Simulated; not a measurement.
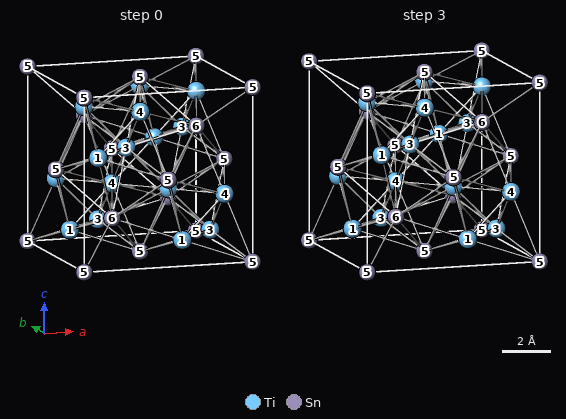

The structure of a crystal of Ti₂Sn (built on the cubic Laves (C15)_227 type) (coarse preliminary run) before (left) and after (right) a relaxation, at one scale.

The picture is a ball-and-stick view of the conventional cell (4 times the calculation's cell), seen slightly off an axis. Lengths and directions refer to the drawn axes.

Case: cubic Laves (C15) type (Fd-3m, No. 227).

These are results of an electronic-structure code, DFT PBE, scalar-relativistic, plane waves, PAW, not measurements. Settings: plane-wave cutoff 420 eV; k-point mesh 4 × 4 × 4; occupations gaussian; smearing width 0.1 eV; no spin polarisation; cell and atoms relaxed; force threshold 0.04 eV/Å; at most 70 steps.

Q: What changed between the two?

A: No atom moves by more than 0.005 Å relative to the cell. The drawn cell changes as follows: a = b = c 7.547 → 7.735 Å (+2.5 %); the volume changes by +7.7 %. Some distances before and after: Sn–Sn 3.268 → 3.349 Å, Sn–Ti 3.129 → 3.207 Å, Ti–Ti 2.668 → 2.735 Å. The space group stays Fd-3m (No. 227). The energy falls by 28.2 meV per atom in 2 accepted moves (3 points after the start). All forces vanish by symmetry, so only the cell relaxes. Pressure: 7.11 GPa at the start and −0.18 GPa at the end. At 1 point the geometry stayed and the basis and grid were re-selected for the new cell (energy shift of 0.3 meV per atom at most each time). The run took 14 s on 1 thread of Arm Neoverse V1, with other jobs on the host, peak memory 0.39 GiB.
